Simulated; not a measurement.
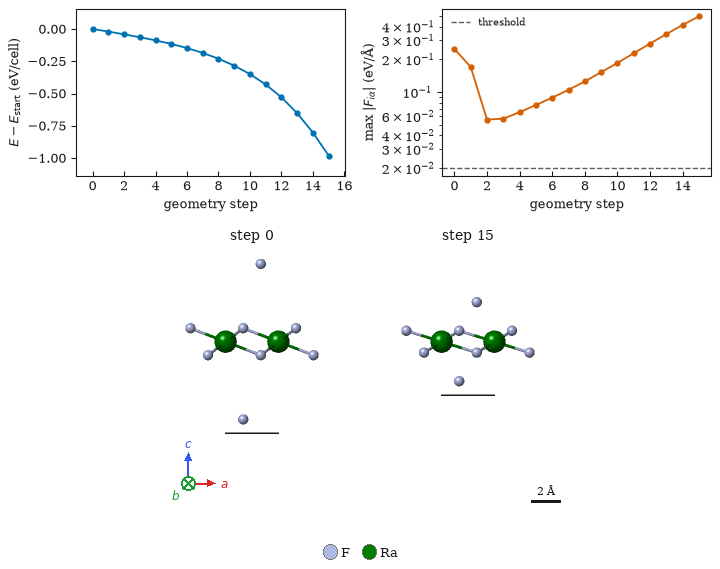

First and last geometry of a relaxation of a slab of composition RaF₄ (cut from the P-3m1 phase), with the history of the run. The picture is a ball-and-stick view of the 1 × 2 repeat of the cell, outlined in the plane, without the vacuum, seen along the b axis.

The slab is the (0 0 1) face of RaF2.

These are results of DFT r2SCAN, scalar-relativistic, plane waves, PAW, not measurements. Settings: plane-wave cutoff 600 eV; k-point mesh 6 × 6 × 1; occupations gaussian; smearing width 0.05 eV; no spin polarisation; dipole correction; atoms relaxed in a fixed cell; force threshold 0.02 eV/Å; at most 60 steps.

Read the history and describe the run.

Answer. The run was cut off at its time limit before the relaxation converged, so the last structure is only a point on the way. After 15 geometry steps the energy has fallen by 0.981 eV per cell of the calculation. Largest force component: 0.25 eV/Å at the start, 0.5 eV/Å at the end. The largest moves relative to the structure's centre, 2.73 Å, are those of F atoms. Ra stays in place. The lattice vectors keep their values. Among the contacts that change: F–Ra 2.687 → 2.627 Å. Bond angles that change, for instance: Ra–F–Ra 107.9° → 111.6°, F–Ra–F 107.9° → 111.6°, F–Ra–F 72.1° → 68.4°. The run took 19 min on 2 threads of Arm Neoverse V2, with other jobs on the host, peak memory 2.6 GiB.

```tsv
step	E − E(0), meV/atom	largest force component, eV/Å
0	0.00	0.2497
1	-3.99	0.1709
2	-8.28	0.0560
3	-12.75	0.0571
4	-17.59	0.0656
5	-23.12	0.0762
6	-29.51	0.0892
7	-37.05	0.1051
8	-46.01	0.1255
9	-56.80	0.1532
10	-69.92	0.1857
11	-86.00	0.2282
12	-105.75	0.2803
13	-130.47	0.3422
14	-160.47	0.4158
15	-196.22	0.4982
```
